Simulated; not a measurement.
## Electronic structure of CH8OSi2 in real space

Input

```
crystal:
  periodic: [false, false, false]
  atoms:
    - { symbol: Si, position_ang: [0.0, 0.0, 0.0] }
    - { symbol: O, position_ang: [0.0, 0.0, 1.68] }
    - { symbol: H, position_ang: [-0.9095, -0.2814, 2.0171] }
    - { symbol: C, position_ang: [1.7634, 0.0, -0.6227] }
    - { symbol: H, position_ang: [2.1111, -1.0463, -0.7509] }
    - { symbol: H, position_ang: [1.8119, 0.5276, -1.5981] }
    - { symbol: H, position_ang: [2.4154, 0.5187, 0.1108] }
    - { symbol: H, position_ang: [-0.6877, 1.1914, -0.4862] }
    - { symbol: Si, position_ang: [-1.0456, -1.8115, -0.7393] }
    - { symbol: H, position_ang: [-1.7029, -2.4846, 0.3772] }
    - { symbol: H, position_ang: [-2.0454, -1.4265, -1.7311] }
    - { symbol: H, position_ang: [-0.0777, -2.7173, -1.3511] }
basis:
  gaussian: { orbitals: "6-31G" }
hamiltonian:
  xc: b3lyp
  dispersion: d4
relax:
  f_tol: 0.02
  max_steps: 40
output:
  orbitals: {}
```

Command:

```sh
dft run input.yaml --threads 1 --pin off --max-ram 2048MiB --backend cpu --events-out ev --progress --plain --runs-dir out
```

The fields are those of the relaxed geometry.

The calculation used an electronic-structure code, RKS B3LYP-D4/6-31G.

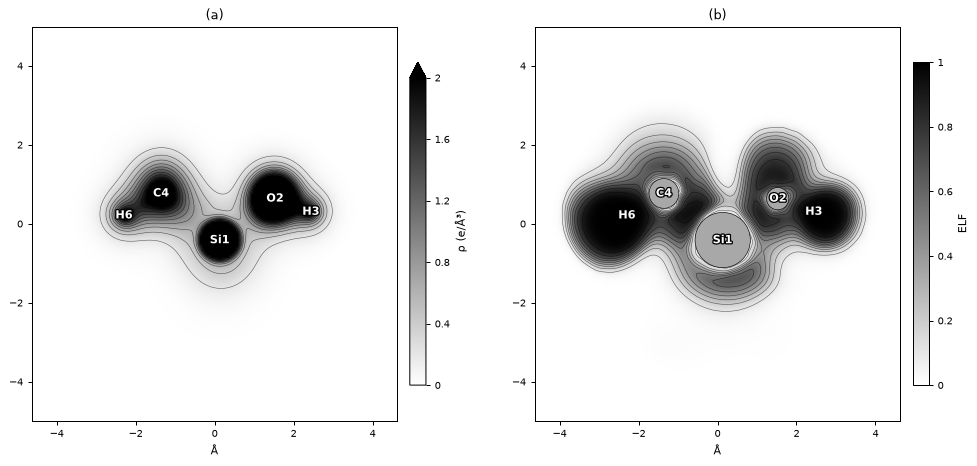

Figure 1. (a) total electron density; (b) electron localisation function on the plane of atoms O2, Si1 and C4. Grey discs cover the atomic cores in the ELF map.

Q: Interpret the plot.

A:
- Atoms in the plane: Si, O, H and C.
- Si–O (1.74 Å): ρ is about 0.79 e/Å³ halfway; the ELF peaks at about 0.85 between the atoms, as expected for a polar covalent bond.
- C–Si (1.90 Å): ρ at the midpoint is about 0.82 e/Å³; the ELF peaks at about 0.95 between the atoms; a covalent bond.
- O–H (0.97 Å): ρ at the midpoint is about 3.4 e/Å³; the ELF climbs to about 1 towards the hydrogen, as it does in any bond to H; a covalent bond by its length.
- C–H (1.10 Å): the density is about 1.8 e/Å³ at the midpoint; the ELF climbs to about 1 towards the hydrogen; a covalent bond by its length.
- The ELF also peaks beside O2, away from the bonds: lone-pair regions.

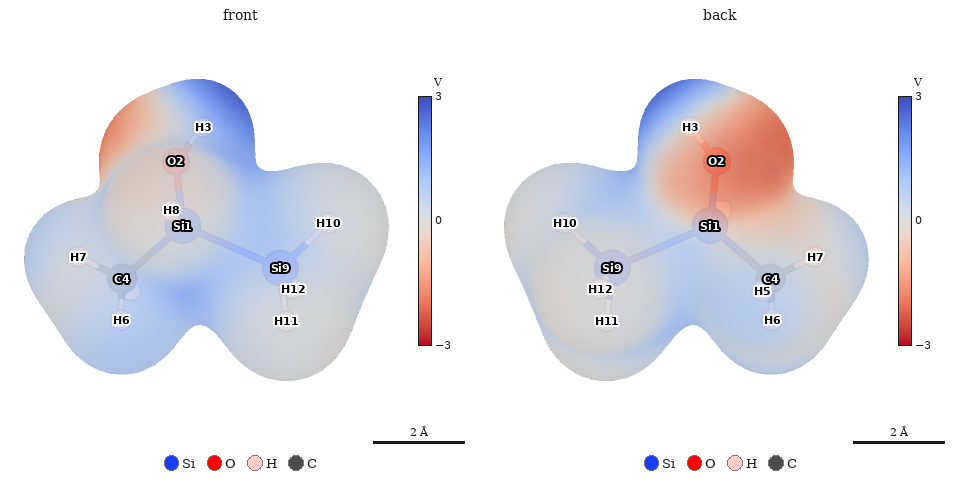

Figure 2. The electrostatic potential painted on the density surface at 0.002 e/bohr³, seen from the front and from behind; red is negative and blue positive.

Q: Which sites attract a positive test charge, and which a negative one?

A: A positive charge is drawn to the negative regions and a negative charge to the positive ones. The most negative region (about −2.1 V) lies over O2, the most positive (about +2.4 V) over H3. O2 is a likely acceptor of a hydrogen bond.

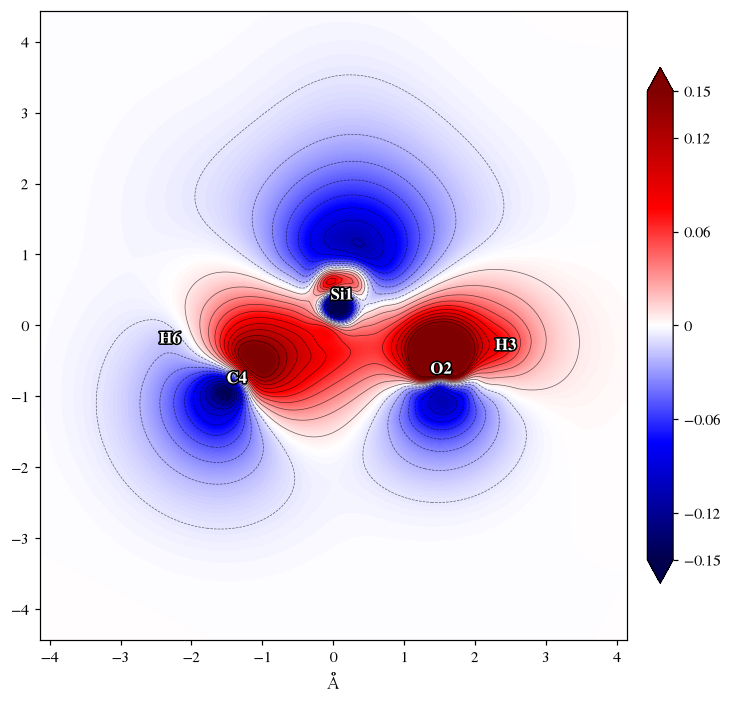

Figure 3. The HOMO on the plane of atoms Si1, C4 and H6 (values in Å⁻³ᐟ²; the overall sign is arbitrary).

Q: Describe this orbital and give its energy.

A: By Hirshfeld shares it lies mainly on O2 (about 35 %), Si9 (about 25 %), Si1 (about 20 %) and H8 (about 5 %). Its energy is −7.30 eV.

The B3LYP-D4/6-31G relaxation behind this (12 atoms in its input) needed 59 s (wall time) on one thread of Arm Neoverse V1, with a peak memory of 0.14 GiB. The host was shared, so the time is rough. The program was a development build.
